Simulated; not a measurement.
# 2H-WTe₂ bilayer, 2H (AA') from above and from the side

2H-WTe₂ bilayer, 2H (AA'); a = 3.505 Å in the plane. The picture shows the structure after relaxing cell and atoms with PBE with D3(BJ) dispersion.

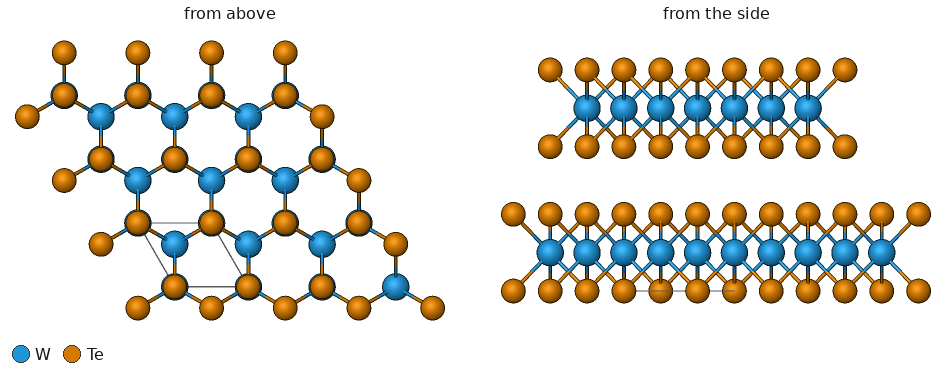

Two layers lie on one another. The gap between them, from the highest nuclei of one to the lowest of the next, measures 3.22 Å, and no bonds cross it. The closest atoms on its two sides are 3.80 Å apart. Around each W lie six Te, at the corners of a trigonal prism, 2.72–2.73 Å away. Seen from above, the lower neighbours of W hide right under the upper ones, as in any trigonal prism that stands upright.

Measured cost: 52 s on 4 threads of Intel Xeon Platinum 8488C (Sapphire Rapids), shared host (cell relaxation, PBE-D3(BJ), Te2W, 6 atoms, k-mesh 12×12×1, cutoff 420 eV).
